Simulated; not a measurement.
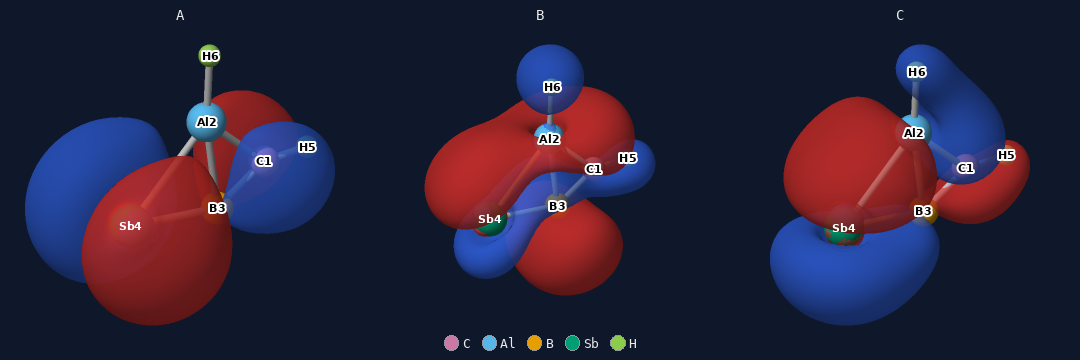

CH$_{2}$AlBSb (doublet). Three frontier orbitals at ±0.06 Å⁻³ᐟ² (red and blue are the two phases), in no order.

Geometry: BLYP-D3(BJ)/def2-SVP; core potentials replace the inner electrons of Sb.

All numbers below come from isolated molecule in a Gaussian basis; Kohn-Sham density functional theory, functional PBE0.

```csv
atom,x (Å),y (Å),z (Å)
C,-1.5945,-1.3531,0.5287
Al,0.2502,-1.6945,1.1569
B,-0.8350,-1.1461,-0.6424
Sb,1.2419,-1.1911,-1.3311
H,-2.5871,-1.3634,0.9881
H,0.7961,-2.0980,2.5865
```

### Which picture is the HOMO−1, the HOMO and the LUMO? All are α orbitals.

C is the HOMO−1 (α) (−6.80 eV). It lies mainly on Sb4 (about 55 %), Al2 (about 25 %), C1 (about 10 %) and B3 (about 10 %); it is symmetric in the molecular plane (an in-plane orbital: σ, lone-pair or in-plane π type). A is the HOMO (α) (−5.91 eV). It lies mainly on Sb4 (about 70 %), C1 (about 20 %) and B3 (about 5 %); it changes sign across the molecular plane (π type). B is the LUMO (α) (−1.53 eV). Its weight (Hirshfeld) is mainly on B3 (about 45 %), Sb4 (about 20 %), Al2 (about 20 %) and C1 (about 10 %); it is symmetric in the molecular plane (an in-plane orbital: σ, lone-pair or in-plane π type).

### What is the gap between the highest occupied and lowest empty α orbitals?

4.38 eV between the orbital energies.

The run behind this (6 atoms in its input) needed 41 s of wall time on one thread of AMD EPYC (Zen 3). Command: `dft run input.yaml --threads 1 --pin off --max-ram 2610MiB --events-out events.jsonl --progress --plain --runs-dir runs`. The host was shared with other jobs. The program was a development build.
